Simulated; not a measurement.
# Rutile SnO2, size series (96 atoms): geometry optimisation

Aim: bring rutile SnO2, size series (96 atoms) to a nearby minimum of the energy and see what moves.

Method: Kohn-Sham DFT, RPBE, PAW (set soft_2), plane waves.

## (1) Set-up

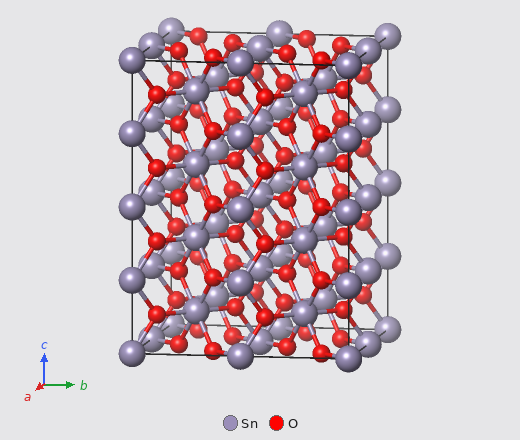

Start, viewed slightly off an axis; tin purple, oxygen red. Some periodic images of atoms are drawn too.

The cell holds 96 atoms: 32 Sn and 64 O. Cell: a = 9.474 Å, b = 9.474 Å, c = 12.744 Å, α = 90.0°, β = 90.0°, γ = 90.0°. It derives from SnO2 (rutile), repeated 2×2×4. Rutile SnO2 (cell 4.737, 4.737, 3.186, 90, 90, 90), 2 x 2 x 4 conventional cells; ideal positions.

Limits known from the start: The Brillouin zone is sampled at Γ only, in a cell whose shortest periodic width is 9 Å.

## (2) Single point at the start

A single point comes first, to see the forces before anything moves.

File input.yaml:

```yaml
crystal:
  lattice:
    - [9.474, 0.0, 0.0]
    - [0.0, 9.474, 0.0]
    - [0.0, 0.0, 12.744]
  atoms:
    - { symbol: Sn, position: [0.0, 0.0, 0.0] }
    - { symbol: Sn, position: [0.25, 0.25, 0.125] }
    - { symbol: O, position: [0.1535, 0.1535, 0.0] }
    - { symbol: O, position: [0.3465, 0.3465, 0.0] }
    [... 86 atom lines left out ...]
    - { symbol: Sn, position: [0.5, 0.5, 0.75] }
    - { symbol: Sn, position: [0.75, 0.75, 0.875] }
    - { symbol: O, position: [0.6535, 0.6535, 0.75] }
    - { symbol: O, position: [0.8465, 0.8465, 0.75] }
    - { symbol: O, position: [0.5965, 0.9035, 0.875] }
    - { symbol: O, position: [0.9035, 0.5965, 0.875] }
kpoints:
  mp_grid: { grid: [1, 1, 1] }
hamiltonian:
  xc: rpbe
scf:
  occupations: { method: fixed }
output:
  forces: true
  stress: true
  populations: true
  dos:
    method: { smearing: { sigma: 0.1 } }
    de: 0.1
    projected: { site_lists: { O: [O], Sn: [Sn] } }
  eigenvalues: true
```

Launch:

```console
$ dft run input.yaml --threads 4 --pin off --max-ram 8192MiB --backend cpu --events-out ev --progress --plain --runs-dir out
```

Wall time 21 s (4 threads of Arm Neoverse V2, shared host); peak memory 1.7 GiB.

Read from the output:

| Property | Result |
| --- | --- |
| free energy | -229467.0960 eV |
| free energy per atom | -2390.2823 eV/atom |
| SCF cycles | 7 |
| pressure | 15.25 GPa |
| r.m.s. force component | 0.1274 eV/Å |
| longest force | 0.2702 eV/Å |
| Fermi energy | 9.688 eV |
| gap (highest filled to lowest empty level) | 1.371 eV |
| spilling of the projection | 0.005104 |

The r.m.s. force component of 0.13 eV/Å and the pressure of 15 GPa set the starting point.

Length of the force by element:

```
element  coordination  atoms  mean length of the force (eV/Å)  spread  least   most
      O           all     64                            0.270       0  0.270  0.270
     Sn           all     32                                0       0      0      0
```

## (3) Relaxation

With the cell held, the atoms are moved downhill towards a nearby minimum.

input.yaml, the sections that differ from step 2:

```yaml
output:
  forces: true
relax:
  f_tol: 0.03
  max_steps: 200
# crystal, kpoints, hamiltonian, scf: as in step 2
```

It took 29 s on 4 threads; peak memory 1.6 GiB; 1.8 min of CPU time.

The steps of the relaxation:

```
step  energy less that of the first step (eV)  largest force component (eV/Å)
   1                                   0.0000                          0.1911
   2                                  -0.0881                          0.0471
   3                                  -0.0938                          0.0003
```

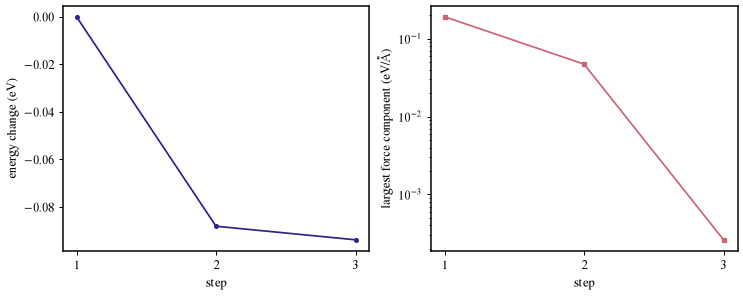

Energy and largest force along the relaxation.

The atoms that moved most (Å):

```
atom      dx      dy     dz  length
  O4   0.008   0.008  0.000   0.011
 O10   0.008   0.008  0.000   0.011
 O16   0.008   0.008  0.000   0.011
 O22   0.008   0.008  0.000   0.011
 O11   0.008  -0.008  0.000   0.011
 O12  -0.008   0.008  0.000   0.011
  O6  -0.008   0.008  0.000   0.011
  O5   0.008  -0.008  0.000   0.011
```

The relaxation changed the energy by -0.977 meV/atom, and atoms moved by 0.009 Å r.m.s., 0.011 Å at most.

## (4) Local order after relaxation

Bonds before and after, by the cutoffs listed below:

```
pair  bonds before  bonds after  mean before (Å)  mean after (Å)  spread before (Å)  spread after (Å)
O-Sn           192          192            2.053           2.054              0.002             0.006
```

Density 7.00 g/cm³, 11.92 Å³ an atom.

Pair distribution functions g(r), in bins of 0.2 Å:

```
r (Å)  total   O-O   O-Sn  Sn-Sn
 2.00   4.48  0.00  10.05   0.00
 2.20   0.00  0.00   0.00   0.00
 2.40   0.00  0.00   0.00   0.00
 2.60   0.46  1.03   0.00   0.00
 2.80   0.00  0.00   0.00   0.00
 3.00   2.96  6.65   0.00   0.00
 3.20   0.94  1.41   0.00   2.82
 3.40   0.54  1.21   0.00   0.00
 3.60   0.99  0.00   2.23   0.00
 3.80   1.80  0.00   2.00   8.20
 4.00   0.19  0.43   0.00   0.00
 4.20   1.79  0.83   3.19   0.00
 4.40   0.00  0.00   0.00   0.00
 4.60   0.87  1.30   0.65   0.00
 4.80   1.94  1.27   2.44   2.55
 5.00   1.49  2.21   1.15   0.00
 5.20   0.24  0.53   0.00   0.00
 5.40   0.88  1.97   0.00   0.00
 5.60   0.80  0.00   1.80   0.00
 5.80   1.53  1.74   0.00   6.83
 6.00   1.42  1.59   1.59   0.00
 6.20   0.67  0.00   1.49   0.00
 6.40   0.55  0.35   0.70   0.70
 6.60   0.71  0.64   0.64   1.27
 6.80   0.82  1.84   0.00   0.00
 7.00   0.77  0.00   1.73   0.00
 7.20   1.10  0.82   1.67   0.00
 7.40   2.54  3.11   2.08   2.06
```

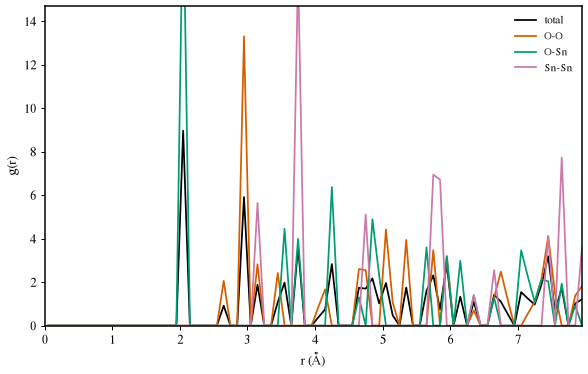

Pair distribution functions, with peaks cut at 14.

Bonds by pair of elements; cutoffs follow the first minimum of g(r), held within bounds set by covalent radii, and pairs that aren't listed don't count as bonded:

```
pair A-B  cutoff (Å)  bonds  mean length (Å)  spread (Å)  shortest (Å)  B about A  A about B
    O-Sn        2.48    192             2.05       0.006          2.05          3          6
```

How many atoms have how many bonded neighbours:

```
element  mean   3   6
      O     3  64   0
     Sn     6   0  32
```

Bond angles (no mean is given where the spread exceeds 20°):

```
  angle  count  mean (°)  spread (°)
 O-Sn-O    480         -           -
Sn-O-Sn    192       120        13.2
```

Rings of the network by King's shortest-path rule, up to 12 atoms, one path for each pair of neighbours; H, halogens, alkali and alkaline-earth atoms are left out, and the last column divides by all other atoms, bonded or not:

```
ring size (atoms)  rings  per network atom
                4     32             0.333
                6    128              1.33
                8     88             0.917
```

By these cutoffs all O atoms have 3 and all Sn atoms have 6 bonded neighbours. Rings of 6 atoms are the most common (52 % of those counted); sizes run from 4 to 8.

## (5) Single point at the relaxed geometry

One more single point at the end of the walk gives the fuller output and checks the residual forces.

File input.yaml:

```yaml
crystal:
  lattice:
    - [9.474, 0.0, 0.0]
    - [0.0, 9.474, 0.0]
    - [0.0, 0.0, 12.744]
  atoms:
    - { symbol: Sn, position: [1.0, 1.0, 1.0] }
    - { symbol: Sn, position: [0.25, 0.25, 0.125] }
    - { symbol: O, position: [0.15269, 0.15269, 1.0] }
    - { symbol: O, position: [0.34731, 0.34731, 1.0] }
    [... 86 atom lines left out ...]
    - { symbol: Sn, position: [0.5, 0.5, 0.75] }
    - { symbol: Sn, position: [0.75, 0.75, 0.875] }
    - { symbol: O, position: [0.65269, 0.65269, 0.75] }
    - { symbol: O, position: [0.84731, 0.84731, 0.75] }
    - { symbol: O, position: [0.59731, 0.90269, 0.875] }
    - { symbol: O, position: [0.90269, 0.59731, 0.875] }
kpoints:
  mp_grid: { grid: [1, 1, 1] }
hamiltonian:
  xc: rpbe
scf:
  occupations: { method: fixed }
output:
  forces: true
  stress: true
  populations: true
  dos:
    method: { smearing: { sigma: 0.1 } }
    de: 0.1
    projected: { site_lists: { O: [O], Sn: [Sn] } }
  eigenvalues: true
  write_density: true
  write_potential: true
  volumetric_format: npy
  elf: true
```

It took 22 s on 4 threads; peak memory 1.7 GiB; 85 s of CPU time.

The run gave:

* free energy: -229467.1898 eV
* free energy per atom: -2390.2832 eV/atom
* SCF cycles: 7
* pressure: 14.88 GPa
* r.m.s. force component: 0.00019 eV/Å
* longest force: 0.0004 eV/Å
* Fermi energy: 9.694 eV
* gap (highest filled to lowest empty level): 1.334 eV
* spilling of the projection: 0.005096

Löwdin charges by element (they lack the spilled electrons, 0.044 e an atom on average):

```
element  coordination  atoms  mean charge (e)  spread   least    most
      O           all     64           -0.824       0  -0.824  -0.824
     Sn           all     32             1.78       0    1.78    1.78
```

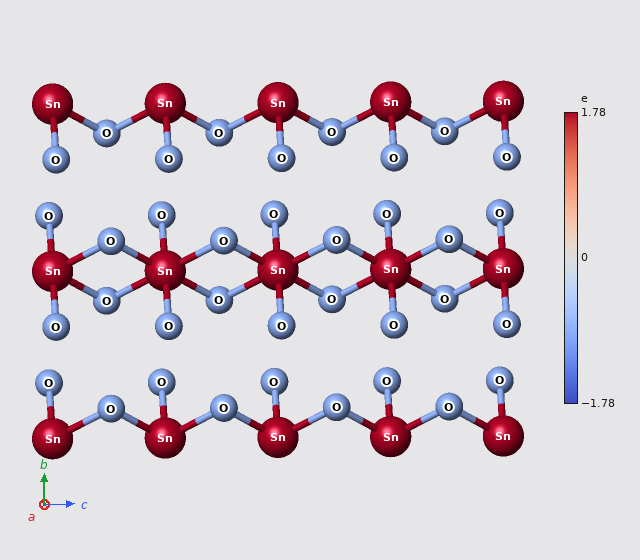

Atoms coloured by Löwdin charge. Drawn is a slice 4 Å thick, seen along the normal of the bc plane.

Density of states as counts of states in windows of 1 eV (from the Fermi level), total and the larger projections:

```
from (eV)  to (eV)  total   O p  Sn s  Sn p
      -14       -9    0.0   0.0   0.0   0.0
       -9       -8    4.9   2.8   1.9   0.0
       -8       -7    8.8   5.2   3.2   0.3
       -7       -6   40.3  24.2  11.7   1.6
       -6       -5   17.1  12.0   1.1   2.9
       -5       -4   36.8  27.9   1.4   6.7
       -4       -3   58.4  46.9   0.1   9.0
       -3       -2   53.9  45.7   0.8   4.4
       -2       -1   84.1  80.0   0.2   1.3
       -1        0   78.2  76.6   0.0   0.4
        0        1    1.5   1.5   0.0   0.0
        1        2    2.0   0.1   1.3   0.0
        2        3    0.0   0.0   0.0   0.0
        3        4    3.5   1.1   1.5   0.2
        4        5   12.9   3.8   5.5   1.5
```

With fixed occupations the program's Fermi level is the highest filled level; weight inside the gap is the broadening of levels at its edges.

Between -22 and -14 eV lie 448 more states.

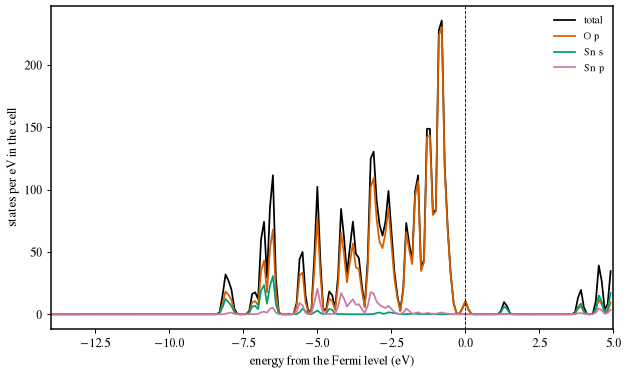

Total and projected density of states, with the broadening of the input.

The levels nearest the highest filled one (over half full), pooled over k-points and spins:

```
level less the highest filled one (eV)  occupation
                                -0.620           2
                                -0.620           2
                                -0.620           2
                                -0.496           2
                                -0.496           2
                                     0           2
                                  1.33           0
                                  3.88           0
                                  3.88           0
                                  4.53           0
                                  4.53           0
                                  4.53           0
```

Mean Löwdin charges: O -0.82, Sn +1.78 e (they miss 0.51 % of the electrons, so they add up to more than the cell's charge). The largest share in the top eV of filled states is O p (99 % of the projected weight), and in the lowest eV of empty states Sn s (65 % of the projected weight).

## (6) Summary of results

```json
{"energy change in the relaxation": "-0.977 meV/atom", "r.m.s. displacement": "0.009 Å", "largest displacement": "0.011 Å", "free energy per atom": "-2390.2832 eV/atom", "density": "7.001 g/cm³", "pressure": "14.88 GPa", "r.m.s. force component": "0.00019 eV/Å", "gap (highest filled to lowest empty level)": "1.334 eV", "wall time of the 3 DFT runs": "73 s"}
```

Relaxation lowers the energy by 0.977 meV/atom and moves atoms by 0.009 Å r.m.s.; the r.m.s. force component goes from 0.13 to 1.9e-4 eV/Å, the pressure goes from 15 to 15 GPa, and the gap from 1.37 to 1.33 eV. By the final cutoffs no bond was broken or made. First to last step the energy falls by 0.094 eV; the largest move, 0.011 Å, is that of O4, with 63 other atoms within 2 % of it. By these cutoffs all O atoms have 3 and all Sn atoms have 6 bonded neighbours. The highest filled and lowest empty levels differ by 1.33 eV at Γ alone; the mesh holds the band edges only if they fold onto it, so the gap at this level can be narrower or closed, while semilocal functionals tend to narrow gaps against experiment.

What to keep in mind: The pressure of 15 GPa means that a free cell would grow at this level.

[Logs are printed without paths, hosts, clocks, repeated set-up lines and the standing remarks that a program may print on its own settings, such as how far it seeks lower states.]

[Hosts, paths, dates, database ids (printed as entryN), source tags and the programs' standing remarks are cut or masked in the printed files.]
